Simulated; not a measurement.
# H$_{2}$···H$_{4}$OSi (SMILES [H][H].[SiH3]O): what the fields show

| atom | x (Å) | y (Å) | z (Å) |
| --- | --- | --- | --- |
| H | 0.0198 | -0.2434 | -2.5251 |
| H | -0.5611 | -0.2680 | -2.9933 |
| Si | 0.4152 | 0.3086 | 0.8966 |
| O | -0.8080 | -0.5932 | 1.5329 |
| H | -0.1006 | 1.4937 | 0.1578 |
| H | 1.2364 | 0.7488 | 2.0469 |
| H | 1.2524 | -0.4858 | -0.0448 |
| H | -1.4540 | -0.9607 | 0.9291 |

Geometry: PBE0-D4/def2-TZVP.

Computed with RKS PBE0-D4/def2-TZVPPD.

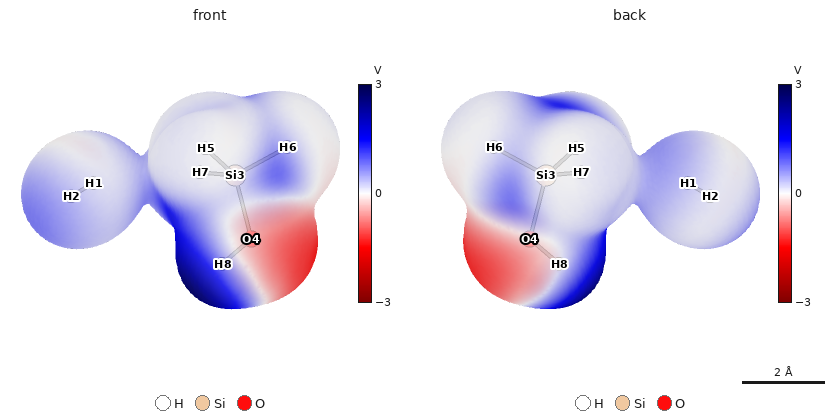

Figure 1. The electrostatic potential painted on the density surface at 0.002 e/bohr³, seen from the front and from behind; red is negative and blue positive.

Describe the electrostatic potential map.

The most negative region (about −1.3 V) lies over O4, the most positive (about +2.7 V) over H8. O4 is a likely acceptor of a hydrogen bond.

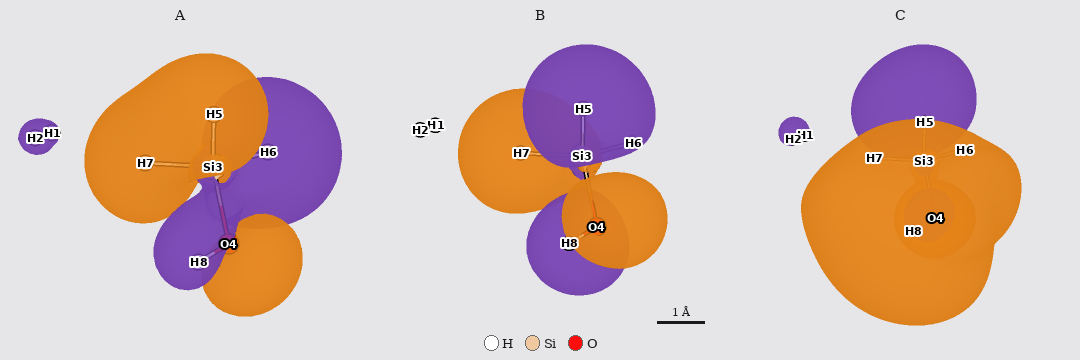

Figure 2. Three frontier orbitals at ±0.05 Å⁻³ᐟ² (orange and purple are the two phases), in no order.

Which picture is the HOMO−1, the HOMO and the LUMO?

A is the HOMO−1 (−9.37 eV). By Hirshfeld shares it lies mainly on Si3 (about 30 %), H6 (about 25 %), O4 (about 20 %), H5 (about 10 %) and H7 (about 10 %). B is the HOMO (−8.78 eV). It lies mainly on O4 (about 40 %), Si3 (about 25 %), H7 (about 15 %) and H5 (about 15 %). C is the LUMO (−0.35 eV). Its weight (Hirshfeld) is mainly on Si3 (about 40 %), H8 (about 30 %) and O4 (about 10 %).

What is the HOMO–LUMO gap?

8.43 eV between the orbital energies.

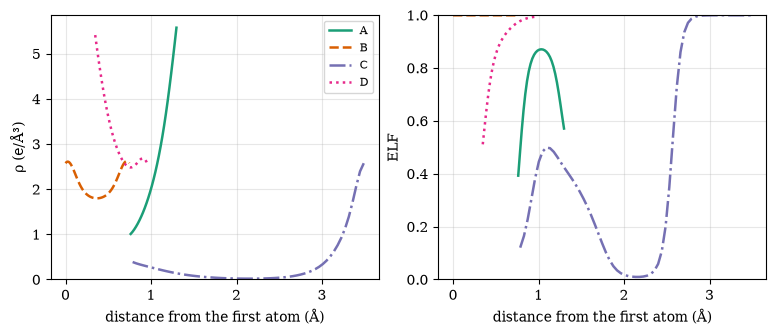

Figure 3. Total electron density and electron localisation function along straight lines between neighbouring atoms. The curves leave out the atomic cores.

Which curve belongs to which contact (H–H, O–H, Si–H and Si–O)? The first atom named is at distance zero.

Curve A: Si–O (1.65 Å): the density is about 1.2 e/Å³ at the midpoint; the ELF peaks at about 0.85 between the atoms (a polar covalent bond). Curve B: H–H (0.75 Å): the density is about 1.8 e/Å³ at the midpoint; the ELF peaks at about 1 between the atoms. Curve C: Si3···H1 (3.49 Å): the density falls to about 0.02 e/Å³ on the way; the ELF dips to about 0 between them: a weak contact between the two molecules. Curve D: O–H (0.96 Å): ρ at the midpoint is about 3.8 e/Å³; the ELF climbs to about 1 towards the hydrogen, as it does in any bond to H (a covalent bond by its length).

Cost: the PBE0-D4/def2-TZVPPD run behind this (8 atoms in its input) took 1.9 s (wall time) on 2 threads of Arm Neoverse V1. Launch command: `dft run in.yaml --threads 2 --pin off --events-out ev --progress --plain --max-ram 5222MiB`. The host was shared, and the program was a development build.
